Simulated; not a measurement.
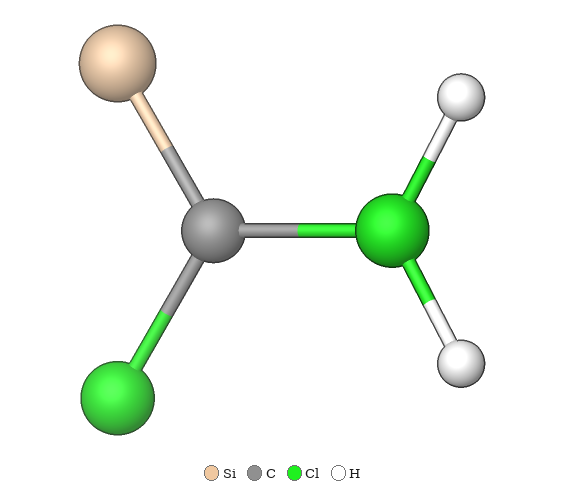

Starting geometry of the run.

The calculation was set up as follows.

```yaml
crystal:
  periodic: [false, false, false]
  atoms:
    - {symbol: Si, position_ang: [0.212030, -1.511811, 1.653291]}
    - {symbol: C, position_ang: [0.359640, -0.696407, 0.147502]}
    - {symbol: Cl, position_ang: [-0.416885, 0.807270, -0.171011]}
    - {symbol: Cl, position_ang: [1.340548, -1.494614, -1.016431]}
    - {symbol: H, position_ang: [-0.266799, 1.392830, -1.355702]}
    - {symbol: H, position_ang: [-1.164665, 1.379074, 0.768545]}
basis:
  gaussian: {orbitals: def2-SVP}
hamiltonian: {xc: pbe, dispersion: d4}
relax: {f_tol: 0.03, max_steps: 250}
```

Command:

```sh
dft run in.yaml --threads 2 --pin off --events-out ev --progress --plain --max-ram 4352MiB
```

Output (its end):

```
mean field -33961.89239766 eV, -1248.0765254164 hartree, gradient 2.0e-5 eV, S^2 0.000000; 1 other end points of the search recorded, 0 dependent functions left out
the calculation of the forces begins
reference -33961.89243004 eV, -1248.0765266065 hartree; 28, 28 occupied and 50, 50 virtual orbitals, 860 factors
Total energy: -33962.04413333 eV, -1248.0821015994 hartree
Atom 0 at    -0.183629    -1.061560     1.940185 Å, force    -0.000980     0.008564    -0.009891 eV/Å
Atom 1 at     0.586381    -1.274672     0.438581 Å, force     0.008820    -0.011561    -0.004247 eV/Å
Atom 2 at    -0.441717     1.516363    -1.121688 Å, force    -0.002603     0.019404    -0.021493 eV/Å
Atom 3 at     1.492883    -1.913326    -0.777877 Å, force    -0.010006     0.008435     0.011471 eV/Å
Atom 4 at    -0.517315     2.343463    -2.120519 Å, force     0.002177    -0.018467     0.021152 eV/Å
Atom 5 at    -0.872734     0.266075     1.667511 Å, force     0.002592    -0.006376     0.003008 eV/Å
Dipole moment:     0.036206     0.166997    -0.322308 e Å
```

The run behind this (6 atoms in its input) needed 20 s (wall time) on 2 threads of Arm Neoverse V2. The host was shared with other jobs. The program was a development build.
